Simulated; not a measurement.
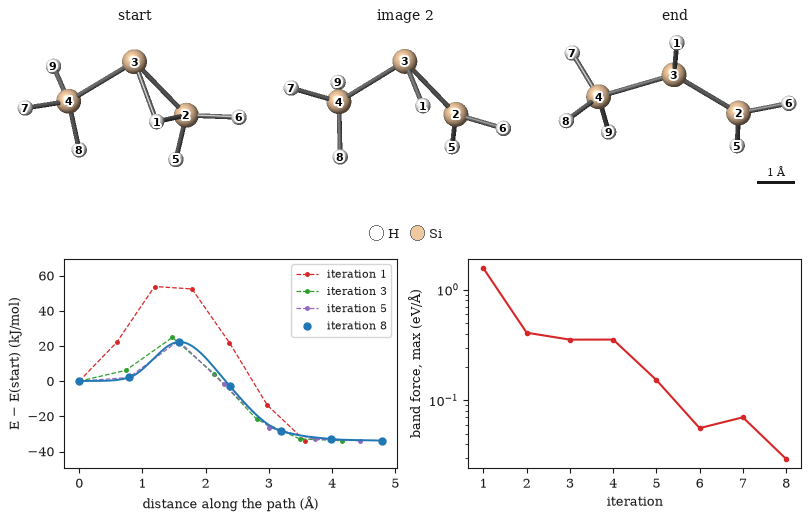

NEB run on Si$_{3}$H$_{6}$. Images are numbered from 0 (start) to 6 (end). The plot follows the band through its iterations. A ball-and-stick model, seen from a free direction.

Method: RKS PBE0-D4/def2-SVP. Settings: 5 movable images; climbing image.

Question: Judge this run.

Answer: The run is converged, with reservations. The band converged in 8 iterations. The largest component of the band force went from 1.6 to 0.029 eV/Å. The climbing image converged on the top of the path. The largest force component is 0.14 eV/Å at the start and 0.14 eV/Å at the end; unless such forces sit on atoms held in place, that end is no minimum, and the barrier measured from it can be far off. The first iteration put the highest image at 53.9 kJ/mol. The highest point, image 2, lies 22.4 kJ/mol above the start and 56.2 kJ/mol above the end; the end is at −33.9 kJ/mol relative to the start.

Cost: the run behind this (9 atoms in its input) took 1.7 min of wall time on 2 threads of Arm Neoverse V1. Launch command: `dft run in.yaml --threads 2 --pin off --events-out ev --progress --plain --max-ram 4352MiB`. The host was shared with other jobs. The program was a development build.
